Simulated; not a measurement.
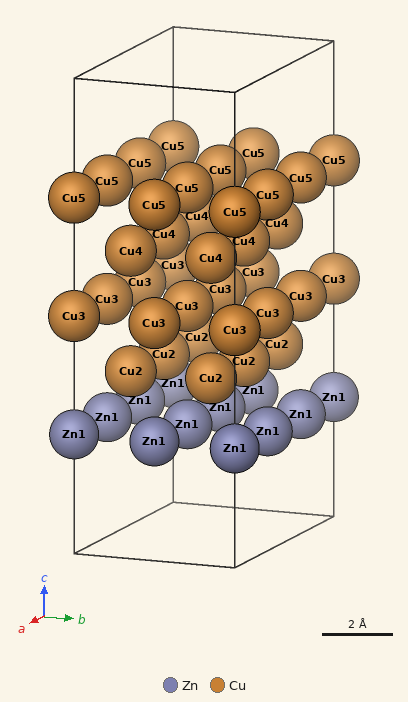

The input geometry (spheres-only view of the 3 × 2 repeat of the cell, with the vacuum cut short, seen slightly off an axis; atoms are numbered from 1 in the order of the input).

## Single-point calculation of ZnCu₄

System: ZnCu₄ (slab, 5 atoms in the cell).
Method: DFT, LDA, all-electron LAPW.

## The input
```yaml
crystal:
  lattice:
    - [2.4876687211, 0.0, 0.0]
    - [0.0, 2.4876687211, 0.0]
    - [0.0, 0.0, 23.0362]
  atoms:
    - { symbol: Zn, position: [0.0, 0.0, 0.3493743142] }
    - { symbol: Cu, position: [0.5, 0.5, 0.4233152411] }
    - { symbol: Cu, position: [0.0, 0.0, 0.4999999994] }
    - { symbol: Cu, position: [0.5, 0.5, 0.5766847585] }
    - { symbol: Cu, position: [0.0, 0.0, 0.6506256868] }
kpoints:
  mp_grid: { grid: [13, 13, 1] }
scf:
  occupations: { method: fermi_dirac, width: 0.1 }
  max_iter: 75
hamiltonian:
  xc: lda
  pseudopotentials: { kind: all_electron, lapw: { basis_error: 0.001 } }
output:
  forces: true
  stress: true
  eigenvalues: true
efield:
  axis: 3
  amplitude: 0
  dipole_correction: true
magnetization:
  spin_polarized: 2.5
```

Machine: 2 threads of Intel Xeon (Sapphire Rapids), 64 GiB of memory available, shared host.

Launch command:
```bash
dft run input.yaml --threads 2 --pin off --max-ram 4096MiB --backend cpu --events-out ev --progress --plain --runs-dir out
```

## Output
```
Error: YAML parse error: error: line 29 column 19: invalid boolean (strict mode expects true/false)
  --> <input>:29:19
   |
27 |   dipole_correction: true
28 | magnetization:
29 |   spin_polarized: 2.5
   |                   ^ invalid boolean (strict mode expects true/false)
```

## Outcome

| quantity | value |
| --- | --- |
| outcome | refused by the program |

The input was spoiled on purpose: a value of the wrong type (`magnetization.spin_polarized`). The program refused the input: “YAML parse error: error: line 29 column 19: invalid boolean (strict mode expects true/false) --> <input>:29:19 | 27 | dipole_correction: true 28 | magnetization: 29 | spin_polarized: 2.5 | ^ invalid boolean (strict mode expects true/false)”

The run behind this (5 atoms in its input) lasted 0.03 s of wall time on 2 threads of Intel Xeon Platinum 8488C (Sapphire Rapids). The machine was shared with other jobs. The program was a development build.
